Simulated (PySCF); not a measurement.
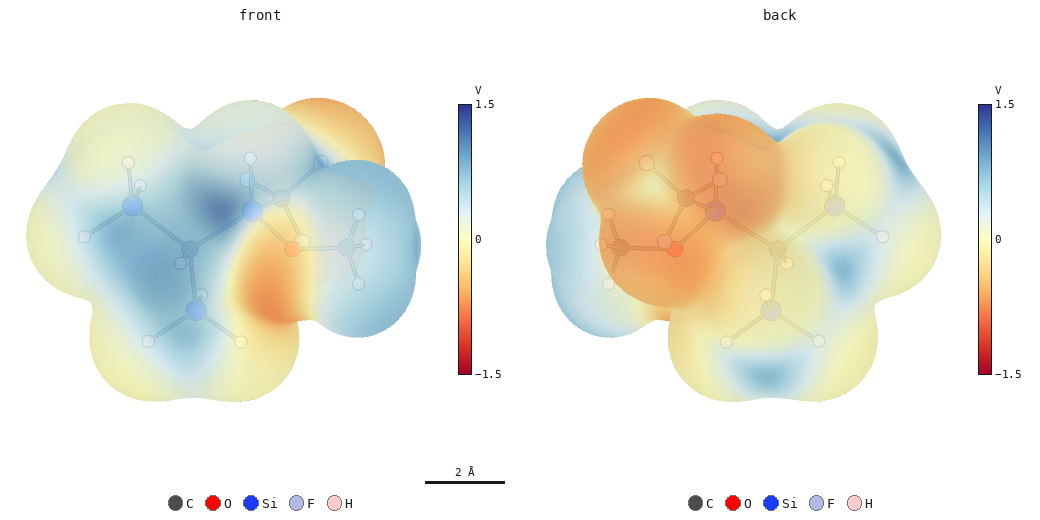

Figure 1: C3H11F3OSi3. The molecular electrostatic potential painted on the density surface at 0.001 e/bohr³, seen from the front and from behind; red is negative and blue positive.

Geometry: GFN2-xTB.

These are results of PBE0/pcSseg-1, SCF density, gas phase, non-relativistic (PySCF 2.14.0), not measurements.

Input

```
{"job": {"kind": "nmr", "xc": "PBE0", "basis": "pcSseg-1"}, "charge": 0, "multiplicity": 1}
C      2.678435    -1.577628     0.438536
O      1.307008    -1.298366     0.565018
Si     0.499324     0.080964     0.784357
C     -1.284704    -0.294065     0.333398
Si    -1.527699    -0.752159    -1.514613
Si    -2.464455     1.095575     0.899334
C      1.237076     1.375164    -0.481592
F      0.463884     2.455351    -0.712122
F      1.482842     0.832694    -1.696012
F      2.428833     1.862869    -0.061565
H      2.773903    -2.627440     0.162395
H      3.191270    -1.399780     1.384650
H      3.131674    -0.956330    -0.334882
H      0.796454     0.714951     2.073077
H     -1.557375    -1.182200     0.908635
H     -1.362127     0.439556    -2.344836
H     -2.896122    -1.260215    -1.662246
H     -0.587629    -1.798609    -1.919928
H     -2.200022     2.333488     0.174606
H     -3.844249     0.660466     0.665382
H     -2.275241     1.312655     2.337937
```

Run with:

```sh
OMP_NUM_THREADS=1 python probes_run.py task.json out
```

Describe the electrostatic potential map.

Answer. The most negative region (about −0.7 V) lies over O2, F8, F9 and F10, the most positive (about +1.0 V) over Si3 and Si6.

How polar is the molecule by this calculation?

Answer. Its dipole moment is 2.38 D.

Time and hardware: the PBE0/pcSseg-1 NMR shielding run behind this (21 atoms in its input) took 2.3 min of wall time on one thread of Arm Neoverse N1, with a peak memory of 1.1 GiB. The host was shared, so the time is rough.
